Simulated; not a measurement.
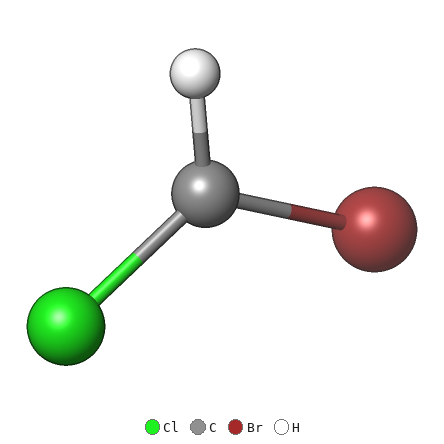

The species has charge +1 and is a spin singlet. Computed geometry: PBE0-D4/def2-TZVP optimisation. No frequency run is at hand to confirm it as a minimum. Properties computed with RKS PBE0-D4/def2-TZVPP.

Computed properties:

The species is CHBrCl⁺.
- HOMO energy (Kohn–Sham orbital): −15.34 eV
- LUMO energy (Kohn–Sham orbital): −10.23 eV
- HOMO–LUMO gap: 5.11 eV

Timing: the PBE0-D4/def2-TZVPP run behind this (4 atoms in its input) took 1.9 s of wall time on 2 threads of Arm Neoverse V1. The host was shared, and the program was a development build.
